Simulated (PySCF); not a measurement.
## Si2NH6Cl: geometry relaxation

The run: geometry relaxation of Si2NH6Cl. Method and program: PBE0-D3(BJ)/def2-SVPD geometry optimisation, gas phase (PySCF 2.14.0).

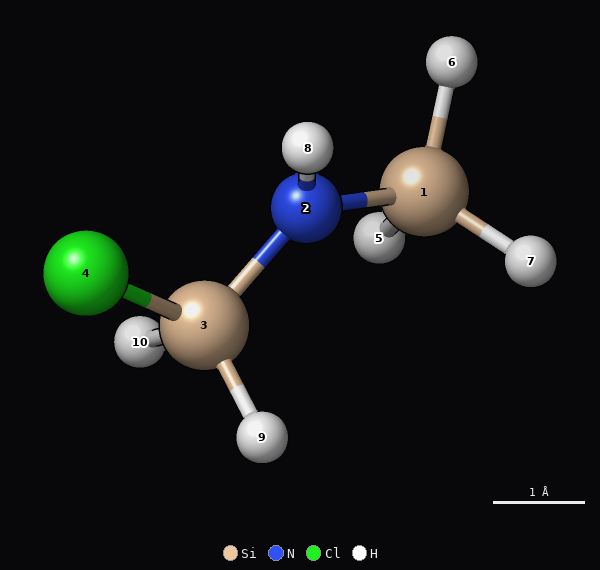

**Figure 1.** The starting structure (ball-and-stick view, seen at a tilt; atoms are numbered from 1 in the order of the input). Bond lengths as drawn: Cl–Si 2.01 Å, H–N 1.01 Å, H–Si 1.46 to 1.47 Å and N–Si 1.72 to 1.74 Å.

Results in brief:

- outcome: converged
- total energy: −1096.824716 hartree
- dipole moment: 2.11 D
- point group: C1
- hardware: 1 CPU thread, shared host
- wall time: 84 s
- peak memory: 0.59 GiB

The input:
```
{"job": {"xc": "PBE0", "basis": "def2-SVPD", "d3": "d3bj", "grid": 2, "kind": "geom"}, "charge": 0, "multiplicity": 1}
Si    -1.619397     0.080091     0.107504
N      0.010389    -0.501684     0.257548
Si     1.475481     0.228823    -0.279520
Cl     2.936271    -1.102781     0.101654
H     -1.724507     0.681002    -1.218731
H     -2.474228    -1.094179     0.272969
H     -1.910286     1.080987     1.139459
H      0.121847    -1.282659     0.885153
H      1.789903     1.455354     0.451359
H      1.394526     0.455046    -1.717395
```

The first line tells a small driver script what to run in PySCF; the rest is the geometry in Å.

Launched with:
```bash
OMP_NUM_THREADS=1 python <driver script> task.json out
```

The program's output:
```
step   0  E = -1096.81621869  max force = 0.021363
step   1  E = -1096.82054046  max force = 0.006637
step   2  E = -1096.82088066  max force = 0.004079
step   3  E = -1096.82104337  max force = 0.001072
step   4  E = -1096.82118619  max force = 0.003317
step   5  E = -1096.82162391  max force = 0.008826
step   6  E = -1096.82236759  max force = 0.013512
step   7  E = -1096.82320508  max force = 0.015493
step   8  E = -1096.82437750  max force = 0.007125
step   9  E = -1096.82467128  max force = 0.001249
step  10  E = -1096.82468482  max force = 0.001214
step  11  E = -1096.82471349  max force = 0.000429
step  12  E = -1096.82471552  max force = 0.000424
optimisation converged
```

Trajectory as extended XYZ (Å, eV, eV/Å), 13 frames, from step=0 to step=12:
```
10
Properties=species:S:1:pos:R:3:forces:R:3 step=0 energy=-29845.88952
Si   -1.6194    0.0801    0.1075    0.5025  -0.1984   0.1407
N     0.0104   -0.5017    0.2576    0.0702  -0.0251  -0.0190
Si    1.4755    0.2288   -0.2795   -1.0133   0.2073   0.0512
Cl    2.9363   -1.1028    0.1017    1.0985  -0.8614   0.2259
H    -1.7245    0.6810   -1.2187   -0.2023   0.3071  -0.5483
H    -2.4742   -1.0942    0.2730   -0.5124  -0.3372   0.0206
H    -1.9103    1.0810    1.1395   -0.3000   0.4042   0.3181
H     0.1218   -1.2827    0.8851    0.1141  -0.2259   0.2088
H     1.7899    1.4553    0.4514    0.2021   0.5033   0.1821
H     1.3945    0.4551   -1.7174    0.0406   0.2261  -0.5800
10
Properties=species:S:1:pos:R:3:forces:R:3 step=1 energy=-29846.00712
Si   -1.3990    0.0714    0.0601   -0.1272   0.0457  -0.0026
N     0.2485   -0.4942    0.2468   -0.0240  -0.0345   0.0144
Si    1.7135    0.2075   -0.3457    0.3413  -0.1085   0.0759
Cl    3.2609   -1.1742    0.0163   -0.3193   0.2261  -0.0847
H    -1.5351    0.7032   -1.2866    0.0713  -0.0254   0.0162
H    -2.3326   -1.0870    0.1882    0.0609  -0.0014  -0.0185
H    -1.7955    1.0927    1.0828    0.0570  -0.0377  -0.0199
H     0.3804   -1.2411    0.9232    0.0162   0.0374   0.0030
H     2.1266    1.4569    0.3582   -0.0201  -0.0582   0.0014
H     1.6442    0.4689   -1.8087   -0.0561  -0.0435   0.0148
10
Properties=species:S:1:pos:R:3:forces:R:3 step=2 energy=-29846.01638
Si   -1.3889    0.0730    0.0580   -0.0627  -0.0224  -0.0062
N     0.2499   -0.5034    0.2676   -0.0179  -0.0068   0.0265
Si    1.7013    0.2120   -0.3379    0.2098  -0.1362   0.0084
Cl    3.2411   -1.1695   -0.0167   -0.1408   0.1207  -0.0409
H    -1.4798    0.6962   -1.2946    0.0231   0.0059  -0.0023
H    -2.3237   -1.0831    0.1720    0.0008  -0.0009  -0.0121
H    -1.7824    1.1000    1.0716    0.0043  -0.0041   0.0019
H     0.3838   -1.2463    0.9472    0.0103   0.0454   0.0119
H     2.1184    1.4568    0.3657    0.0040  -0.0109   0.0131
H     1.5921    0.4684   -1.7983   -0.0309   0.0094  -0.0003
10
Properties=species:S:1:pos:R:3:forces:R:3 step=3 energy=-29846.02081
Si   -1.3899    0.0714    0.0572    0.0459  -0.0312  -0.0500
N     0.2515   -0.4922    0.2862   -0.0113   0.0166   0.0287
Si    1.7040    0.2129   -0.3324   -0.0250  -0.0551  -0.0503
Cl    3.2210   -1.1836   -0.0551    0.0281  -0.0086  -0.0026
H    -1.4494    0.6861   -1.3007   -0.0193   0.0181  -0.0029
H    -2.3169   -1.0912    0.1590   -0.0185   0.0003  -0.0039
H    -1.7975    1.1019    1.0597   -0.0207   0.0019   0.0145
H     0.3882   -1.2252    0.9744    0.0045   0.0176   0.0517
H     2.1435    1.4469    0.3743    0.0210   0.0030   0.0162
H     1.5575    0.4772   -1.7880   -0.0046   0.0375  -0.0013
10
Properties=species:S:1:pos:R:3:forces:R:3 step=4 energy=-29846.02469
Si   -1.3876    0.0693    0.0524    0.0718  -0.0420  -0.0506
N     0.2539   -0.4821    0.3122    0.0124   0.0293   0.0064
Si    1.7048    0.2102   -0.3276   -0.1706   0.0372  -0.0549
Cl    3.2053   -1.2009   -0.1045    0.1396  -0.1085   0.0133
H    -1.4227    0.6746   -1.3108   -0.0254   0.0147   0.0032
H    -2.3101   -1.0977    0.1446   -0.0244   0.0016  -0.0026
H    -1.8179    1.1040    1.0409   -0.0239   0.0005   0.0151
H     0.3919   -1.1992    1.0170   -0.0100   0.0287   0.0515
H     2.1751    1.4292    0.3853    0.0263   0.0011   0.0134
H     1.5190    0.4968   -1.7749    0.0042   0.0373   0.0050
10
Properties=species:S:1:pos:R:3:forces:R:3 step=5 energy=-29846.03660
Si   -1.3840    0.0573    0.0343    0.0846  -0.0323  -0.0485
N     0.2606   -0.4293    0.3888    0.0847   0.0420  -0.0396
Si    1.7125    0.2027   -0.3139   -0.4539   0.2892  -0.0131
Cl    3.1432   -1.2737   -0.2577    0.3452  -0.3336  -0.0066
H    -1.3624    0.6308   -1.3429   -0.0344   0.0015   0.0104
H    -2.2789   -1.1332    0.1055   -0.0228   0.0019  -0.0006
H    -1.8980    1.0985    0.9751   -0.0181  -0.0061   0.0165
H     0.3986   -1.0832    1.1527   -0.0394   0.0393   0.0562
H     2.2992    1.3595    0.4171    0.0241  -0.0156   0.0150
H     1.4210    0.5747   -1.7244    0.0299   0.0137   0.0104
10
Properties=species:S:1:pos:R:3:forces:R:3 step=6 energy=-29846.05684
Si   -1.3756    0.0250    0.0002    0.0496  -0.0137  -0.0373
N     0.2699   -0.2791    0.5182    0.2166   0.0802  -0.0069
Si    1.7296    0.1881   -0.2929   -0.6948   0.6824   0.1574
Cl    2.9379   -1.4368   -0.5588    0.4776  -0.6374  -0.1803
H    -1.2825    0.5208   -1.4030   -0.0419  -0.0245   0.0136
H    -2.1808   -1.2300    0.0699   -0.0110   0.0024  -0.0069
H    -2.0591    1.0606    0.8340    0.0154  -0.0127   0.0236
H     0.3999   -0.7704    1.3977   -0.0770   0.0300   0.0176
H     2.5661    1.1590    0.4655   -0.0358  -0.0400   0.0470
H     1.3064    0.7669   -1.5962    0.1013  -0.0667  -0.0277
10
Properties=species:S:1:pos:R:3:forces:R:3 step=7 energy=-29846.07963
Si   -1.3681   -0.0107   -0.0180   -0.0192  -0.0166   0.0004
N     0.2735   -0.0935    0.5893    0.2362   0.0558   0.0997
Si    1.7446    0.1734   -0.2863   -0.5516   0.7967   0.2719
Cl    2.6686   -1.5747   -0.8142    0.3068  -0.6481  -0.3001
H    -1.2712    0.3886   -1.4500   -0.0032  -0.0261  -0.0037
H    -2.0589   -1.3295    0.1115    0.0124   0.0066  -0.0240
H    -2.1859    0.9988    0.7222    0.0511  -0.0035   0.0210
H     0.3894   -0.3977    1.5523   -0.0588  -0.0117  -0.0361
H     2.7694    0.8954    0.5161   -0.0989  -0.0179   0.0773
H     1.3505    0.9541   -1.4883    0.1252  -0.1352  -0.1063
10
Properties=species:S:1:pos:R:3:forces:R:3 step=8 energy=-29846.11153
Si   -1.3596   -0.0306   -0.0188   -0.1430  -0.0210   0.0350
N     0.2738    0.0311    0.6126    0.0810  -0.0050   0.0267
Si    1.7416    0.1724   -0.2870   -0.0919   0.3664   0.1930
Cl    2.4936   -1.6432   -0.9586    0.0194  -0.2058  -0.1316
H    -1.2858    0.3013   -1.4696    0.0461  -0.0092   0.0038
H    -1.9772   -1.3803    0.1614    0.0348   0.0077  -0.0230
H    -2.2370    0.9572    0.6816    0.0522   0.0000  -0.0040
H     0.3767   -0.1583    1.6060    0.0174  -0.0207  -0.0637
H     2.8169    0.7268    0.5775   -0.0512   0.0005   0.0240
H     1.4687    1.0278   -1.4705    0.0351  -0.1129  -0.0602
10
Properties=species:S:1:pos:R:3:forces:R:3 step=9 energy=-29846.11953
Si   -1.3648   -0.0274   -0.0131   -0.0642  -0.0129  -0.0116
N     0.2735    0.0146    0.6097   -0.0079   0.0343  -0.0288
Si    1.7370    0.1900   -0.2839    0.0420   0.0060   0.0278
Cl    2.5137   -1.6404   -0.9414   -0.0120   0.0108  -0.0009
H    -1.2857    0.3192   -1.4604    0.0232   0.0003   0.0092
H    -1.9879   -1.3755    0.1492    0.0167   0.0016  -0.0023
H    -2.2226    0.9641    0.7033    0.0168  -0.0030  -0.0011
H     0.3822   -0.2077    1.5942    0.0246  -0.0036   0.0032
H     2.7875    0.7803    0.5858   -0.0055  -0.0210  -0.0036
H     1.4788    0.9869   -1.5087   -0.0337  -0.0123   0.0081
10
Properties=species:S:1:pos:R:3:forces:R:3 step=10 energy=-29846.11989
Si   -1.3557   -0.0391   -0.0124   -0.0360  -0.0016   0.0009
N     0.2740    0.0771    0.6253   -0.0379   0.0006   0.0158
Si    1.7339    0.1890   -0.2809    0.0624  -0.0372  -0.0274
Cl    2.3993   -1.6610   -1.0111   -0.0208   0.0388   0.0321
H    -1.2626    0.2816   -1.4644    0.0044   0.0020  -0.0029
H    -1.9338   -1.4047    0.1656    0.0090   0.0004  -0.0015
H    -2.2493    0.9376    0.6780    0.0000   0.0002  -0.0028
H     0.3826   -0.0910    1.6203    0.0183  -0.0175  -0.0010
H     2.8201    0.6906    0.5987    0.0029   0.0053  -0.0053
H     1.5034    1.0242   -1.4845   -0.0024   0.0090  -0.0078
10
Properties=species:S:1:pos:R:3:forces:R:3 step=11 energy=-29846.12067
Si   -1.3597   -0.0342   -0.0129   -0.0081  -0.0060   0.0007
N     0.2737    0.0477    0.6211   -0.0092   0.0220   0.0091
Si    1.7343    0.1915   -0.2817    0.0115  -0.0090  -0.0075
Cl    2.4493   -1.6506   -0.9758   -0.0025   0.0084   0.0037
H    -1.2652    0.3031   -1.4612    0.0012   0.0002  -0.0007
H    -1.9546   -1.3940    0.1520    0.0021  -0.0015  -0.0021
H    -2.2388    0.9472    0.6894    0.0007  -0.0012   0.0002
H     0.3856   -0.1503    1.6105    0.0060  -0.0104  -0.0033
H     2.8079    0.7368    0.5876   -0.0008  -0.0014   0.0015
H     1.4793    1.0069   -1.4945   -0.0009  -0.0009  -0.0017
10
Properties=species:S:1:pos:R:3:forces:R:3 step=12 energy=-29846.12073
Si   -1.3597   -0.0351   -0.0126    0.0006  -0.0059   0.0012
N     0.2736    0.0503    0.6218   -0.0041   0.0218   0.0047
Si    1.7340    0.1930   -0.2820    0.0030  -0.0098  -0.0046
Cl    2.4469   -1.6501   -0.9751    0.0000   0.0042   0.0012
H    -1.2648    0.3037   -1.4604   -0.0007   0.0003  -0.0004
H    -1.9507   -1.3967    0.1506    0.0000  -0.0015  -0.0017
H    -2.2412    0.9436    0.6904   -0.0006  -0.0011   0.0007
H     0.3868   -0.1493    1.6108    0.0026  -0.0093  -0.0023
H     2.8085    0.7373    0.5865   -0.0009   0.0011   0.0013
H     1.4785    1.0074   -1.4954    0.0002   0.0002   0.0000
```

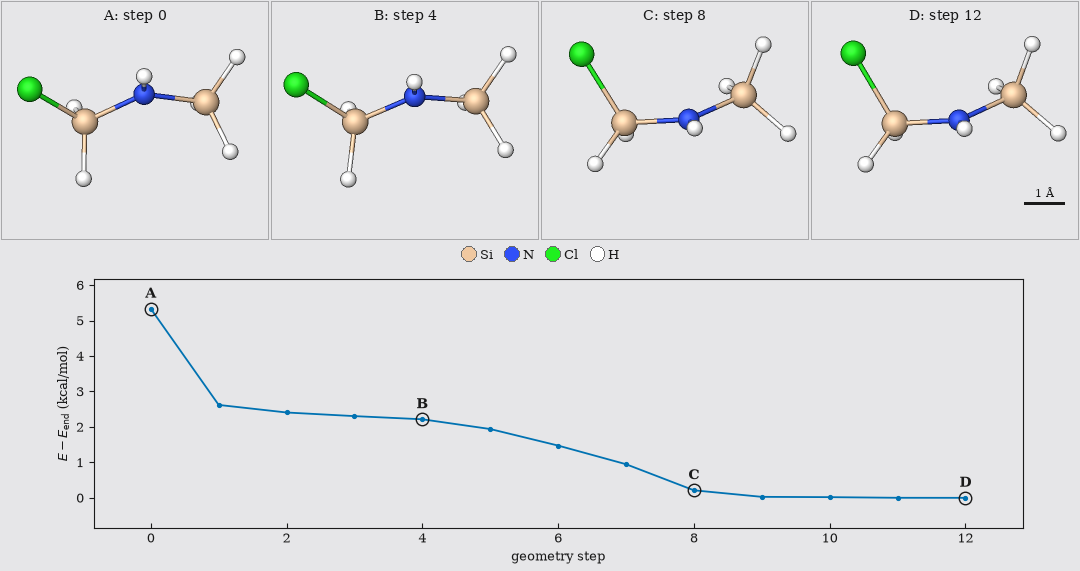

**Figure 2.** Frames of the relaxation (ball-and-stick view, seen at a tilt) above the curves, on which the letters mark them (steps are counted from 0).

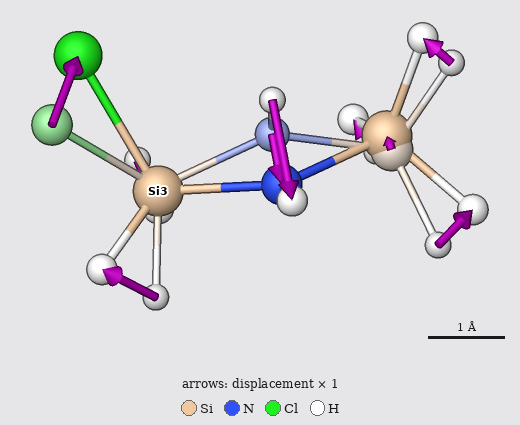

**Figure 3.** Start (faint) and end (solid) with the displacements as pink arrows, at true length (ball-and-stick view, seen at a tilt). The two geometries are laid on each other by the best rigid fit. Over 12 geometry steps the energy falls by 5.33 kcal/mol. Largest force component: 1.1 eV/Å at the start, 0.022 eV/Å at the end. The atom that moves furthest after the best rigid fit is H8 (1.37 Å). Largest moves by element: H 1.37 Å, Cl 1.28 Å, N 0.69 Å, Si 0.19 Å. Distances before and after: Si3–Cl4 2.013 → 2.094 Å, Si1–H5 1.460 → 1.490 Å, Si1–H7 1.467 → 1.493 Å, Si3–H10 1.458 → 1.484 Å. Among the angles that change: N2–Si3–Cl4 106.1° → 112.9°, N2–Si1–H6 105.7° → 111.9°, Cl4–Si3–H10 109.3° → 105.7°. (Atoms are counted from 1 in the order of the input.)

Hardware: one thread of Arm Neoverse V2. The machine was shared with other jobs.
